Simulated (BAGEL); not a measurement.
# PBE0/cc-pVDZ (density fitting with cc-pvqz-jkfit) run of GeSiH3ClO (SMILES [SiH3][O][Ge][Cl])

What is the energy change on altering one bond length of GeSiH3ClO at PBE0/cc-pVDZ (density fitting with cc-pvqz-jkfit)? 

The results are computed with BAGEL 1.2.2.

1 further run of the same task is left out (set aside as unsound or not needed).

## Step 1: The molecule

The species is GeSiH3ClO (7 atoms), meant as a singlet with charge 0. As SMILES, `[SiH3][O][Ge][Cl]`. Geometry: relaxed at PBE0-D4/def2-TZVP. This is one conformer, not always the lowest.

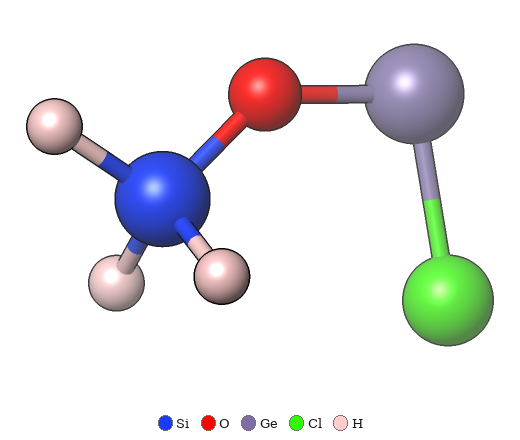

Viewed from a chosen angle; silicon blue, oxygen red, germanium purple, chlorine green, hydrogen pink.

## Step 2: A single-point energy at PBE0/cc-pVDZ (density fitting with cc-pvqz-jkfit)

The input, input.json:

```json
{ "bagel" : [

{
  "title" : "molecule",
  "basis" : "cc-pvdz.json",
  "df_basis" : "cc-pvqz-jkfit",
  "angstrom" : true,
  "geometry" : [
    { "atom" : "Si", "xyz" : [    0.184400,    0.664200,   -0.614200 ] },
    { "atom" : "O", "xyz" : [    0.434500,   -0.959500,   -0.413800 ] },
    { "atom" : "Ge", "xyz" : [    0.076600,   -2.215900,    0.776900 ] },
    { "atom" : "Cl", "xyz" : [   -0.991800,   -0.995100,    2.277600 ] },
    { "atom" : "H", "xyz" : [    0.795900,    1.045400,   -1.911300 ] },
    { "atom" : "H", "xyz" : [   -1.268900,    0.965100,   -0.643300 ] },
    { "atom" : "H", "xyz" : [    0.830700,    1.427800,    0.482400 ] }
  ]
},
{ "title" : "ks", "xc_func" : "pbe0" },
{ "title" : "print", "file" : "orbitals.molden", "orbitals" : true }

]}
```

The basis set cc-pVDZ is read from a file made from the Basis Set Exchange's data (not shown).

On the command line:

```sh
$ BAGEL_NUM_THREADS=1 BAGEL input.json > input.out
```

Output:

```text
* using 1 threads per process

  ===============================================================
  ===============================================================

  *** Geometry ***

  { "atom" : "Si", "xyz" : [      0.348465,      1.255156,     -1.160670 ] },
  { "atom" : "O", "xyz" : [      0.821086,     -1.813192,     -0.781969 ] },
  { "atom" : "Ge", "xyz" : [      0.144753,     -4.187444,      1.468128 ] },
  { "atom" : "Cl", "xyz" : [     -1.874230,     -1.880466,      4.304040 ] },
  { "atom" : "H", "xyz" : [      1.504033,      1.975520,     -3.611834 ] },
  { "atom" : "H", "xyz" : [     -2.397873,      1.823775,     -1.215661 ] },
  { "atom" : "H", "xyz" : [      1.569795,      2.698151,      0.911604 ] },

  Number of auxiliary basis functions:      773

  Since a DF basis is specified, we compute 2- and 3-index integrals:
    o Being stored without compression. Storage requirement is 0.052 GB

  Number of basis functions:       92
  Number of electrons      :       74

    * METHOD: MOLECULE                             0.51

  *** Kohn-Sham DFT ***

    * Removing 12221 points whose weight is below 1.00e-10
    * Grid points: 92121

  === Nuclear Repulsion ===
   416.5511977919

       - DIIS with orbital gradients will be used.

  === KS iteration (pbe0 / cc-pvdz.json) ===
      0      -2874.56052955          0.09136779           0.50
      1      -2721.06291606          0.16377629           0.43
      2      -2757.48036306          0.11527678           0.42
      3      -2874.18016967          0.10215828           0.44
      4      -2890.17235992          0.11483817           0.42
      5      -2901.95658955          0.02575781           0.42
      6      -2901.52244870          0.04252688           0.46
      7      -2902.18932340          0.02964438           0.43
      8      -2902.49942639          0.02679950           0.42
      9      -2903.12939685          0.00740416           0.42
     10      -2903.15378852          0.00483938           0.44
     11      -2903.17314678          0.00123341           0.42
     12      -2903.17451634          0.00018102           0.42
     13      -2903.17453648          0.00003380           0.42
     14      -2903.17453768          0.00000576           0.43
     15      -2903.17453772          0.00000224           0.42
     16      -2903.17453772          0.00000055           0.43
     17      -2903.17453772          0.00000029           0.44
     18      -2903.17453772          0.00000014           0.42
     19      -2903.17453772          0.00000003           0.41
     20      -2903.17453772          0.00000001           0.43
    * SCF iteration converged.

    * Permanent dipole moment:
           (   -0.259974,     0.381126,     0.330025) a.u.

    * METHOD: KS                                   9.55

    * METHOD: PRINT                                0.01

  ===============================================================
```

It took 11 s on 1 thread of Intel Xeon 6975P-C (Granite Rapids), shared host; peak memory 0.48 GiB.

## Step 3: The distorted shape

The input, job.json:

```json
{ "bagel" : [

{
  "title" : "molecule",
  "basis" : "cc-pvdz.json",
  "df_basis" : "cc-pvqz-jkfit",
  "angstrom" : "true",
  "geometry" : [
    { "atom" : "Si", "xyz" : [   -0.549401,    0.206760,    0.942321 ] },
    { "atom" : "O", "xyz" : [   -0.299301,   -1.416940,    1.142721 ] },
    { "atom" : "Ge", "xyz" : [   -0.657201,   -2.673340,    2.333421 ] },
    { "atom" : "Cl", "xyz" : [   -1.725601,   -1.452540,    3.834121 ] },
    { "atom" : "H", "xyz" : [    0.795900,    1.045400,   -1.911300 ] },
    { "atom" : "H", "xyz" : [   -2.002701,    0.507660,    0.913221 ] },
    { "atom" : "H", "xyz" : [    0.096899,    0.970360,    2.038921 ] }
  ]
},
{
  "title" : "ks",
  "xc_func" : "pbe0"
},
{
  "title" : "print",
  "file" : "orbitals.molden",
  "orbitals" : "true"
}

]}
```

The basis set cc-pVDZ is read from a file made from the Basis Set Exchange's data (not shown).

On the command line:

```sh
$ BAGEL_NUM_THREADS=1 BAGEL job.json > job.out
```

Output:

```text
* using 1 threads per process

  ===============================================================
  ===============================================================

  *** Geometry ***

  { "atom" : "Si", "xyz" : [     -1.038217,      0.390720,      1.780729 ] },
  { "atom" : "O", "xyz" : [     -0.565597,     -2.677629,      2.159430 ] },
  { "atom" : "Ge", "xyz" : [     -1.241930,     -5.051880,      4.409527 ] },
  { "atom" : "Cl", "xyz" : [     -3.260913,     -2.744903,      7.245439 ] },
  { "atom" : "H", "xyz" : [      1.504033,      1.975520,     -3.611834 ] },
  { "atom" : "H", "xyz" : [     -3.784556,      0.959338,      1.725738 ] },
  { "atom" : "H", "xyz" : [      0.183113,      1.833715,      3.853002 ] },

  Number of auxiliary basis functions:      773

  Since a DF basis is specified, we compute 2- and 3-index integrals:
    o Being stored without compression. Storage requirement is 0.052 GB

  Number of basis functions:       92
  Number of electrons      :       74

    * METHOD: MOLECULE                             0.51

  *** Kohn-Sham DFT ***

    * Removing 11246 points whose weight is below 1.00e-10
    * Grid points: 93096

  === Nuclear Repulsion ===
   411.5056172135

       - DIIS with orbital gradients will be used.

  === KS iteration (pbe0 / cc-pvdz.json) ===
      0      -2875.25001226          0.09058617           0.51
      1      -2726.62382235          0.15459947           0.43
      2      -2759.70011458          0.11451890           0.43
      3      -2873.81217352          0.10189924           0.44
      4      -2884.65969662          0.13597670           0.43
      5      -2901.64918821          0.02880405           0.41
      6      -2902.13887858          0.02009609           0.44
      7      -2901.58357158          0.02356262           0.43
      8      -2902.67315809          0.01634148           0.43
      9      -2902.84897125          0.00800036           0.42
     10      -2902.96725319          0.00512013           0.42
     11      -2902.99879438          0.00268926           0.42
     12      -2903.00670364          0.00166213           0.44
     13      -2903.00762138          0.00098586           0.43
     14      -2903.00883363          0.00045377           0.43
     15      -2903.00914041          0.00009580           0.43
     16      -2903.00915280          0.00003180           0.44
     17      -2903.00915360          0.00002467           0.43
     18      -2903.00915424          0.00000365           0.43
     19      -2903.00915425          0.00000287           0.43
     20      -2903.00915426          0.00000065           0.44
     21      -2903.00915425          0.00000098           0.43
     22      -2903.00915426          0.00000012           0.43
     23      -2903.00915426          0.00000003           0.43
     24      -2903.00915426          0.00000002           0.43
     25      -2903.00915426          0.00000000           0.43
    * SCF iteration converged.

    * Permanent dipole moment:
           (    0.226263,     0.837590,    -0.765076) a.u.

    * METHOD: KS                                  11.72

    * METHOD: PRINT                                0.01

  ===============================================================
```

It took 13 s on 1 thread of Intel Xeon 6975P-C (Granite Rapids), shared host; peak memory 0.49 GiB.

## Step 4: What came out

At PBE0/cc-pVDZ (density fitting with cc-pvqz-jkfit):

```
                                                          quantity           value
                                         first shape: total energy  -2903.17454 Eh
                                        first shape: dipole moment          1.44 D
                                          first shape: HOMO energy        -8.09 eV
                                          first shape: LUMO energy        -2.49 eV
                                        first shape: HOMO–LUMO gap         5.59 eV
                                     distorted shape: total energy  -2903.00915 Eh
                                    distorted shape: dipole moment          2.94 D
                                      distorted shape: HOMO energy        -6.23 eV
                                      distorted shape: LUMO energy        -3.44 eV
                                    distorted shape: HOMO–LUMO gap         2.79 eV
energy change with the Si1–H5 bond stretched from 1.484 to 3.264 Å        4.500 eV
```

What this shows: One bond (distorted shape) is far stretched, which a spin-restricted single reference describes badly; a broken-symmetry solution may lie lower. With the Si1–H5 bond stretched from 1.484 to 3.264 Å the energy rises by 4.50 eV (104 kcal/mol). The first shape isn't relaxed at this level, so the change isn't measured from a minimum. A restricted reference can't describe the breaking bond well at this length.
